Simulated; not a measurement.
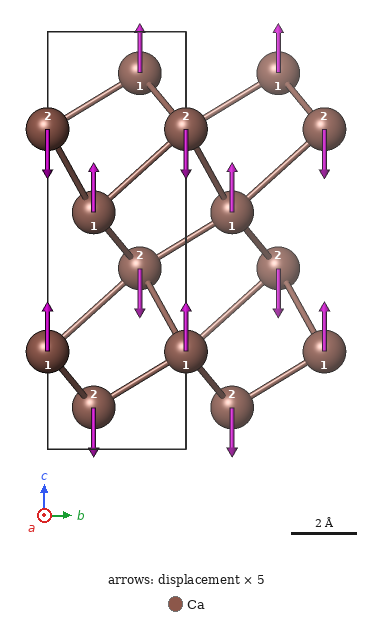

A relaxation of crystalline Ca (built on the Sb_166 type) (coarse preliminary run). The starting structure is drawn; purple arrows show the displacements (the part carried along by the change of the cell is left out), 5 times their true length.

A ball-and-stick model of the conventional cell (3 times the calculation's cell), repeated 1 × 2 × 1 with one cell outlined, seen along the a axis. Lengths and directions refer to the drawn axes.

Case: Sb type (R-3m, No. 166).

Computed with DFT PBE, scalar-relativistic, plane waves, PAW. Settings: plane-wave cutoff 420 eV; k-point mesh 6 × 6 × 6; occupations gaussian; smearing width 0.1 eV; no spin polarisation; cell and atoms relaxed; force threshold 0.04 eV/Å; at most 70 steps.

What happened in the run?

The largest moves relative to the cell, 0.31 Å, are those of Ca1 and Ca2. Ca1 goes along +c. The drawn cell changes as follows: a = b 4.953 → 3.903 Å (−21.2 %), c 12.934 → 19.089 Å (+47.6 %); the volume changes by −8.4 %. Among the contacts that change: Ca1–Ca1 4.953 → 3.903 Å, Ca1–Ca2 3.343 → 3.899 Å, Ca1–Ca2 (another image) 3.851 → 3.899 Å. Bond angles that change, for instance: Ca2–Ca1–Ca2 95.6° → 60.1°, Ca2–Ca1–Ca2 91.7° → 119.9°, Ca2–Ca1–Ca2 80.1° → 60.1°. The space group (tolerance 0.01 Å) goes from R-3m (No. 166) to Fm-3m (No. 225). Over 13 accepted moves (15 points after the start) the energy falls by 485 meV per atom. Largest force component: 0.97 eV/Å at the start, 0.00012 eV/Å at the end. The pressure goes from −0.28 to 0.04 GPa. The SCF was repeated twice at an unchanged geometry on a basis and grid sized afresh for the cell, which shifted the energy by 30.2 meV per atom at most. The run took about 20 core-seconds on a shared host.
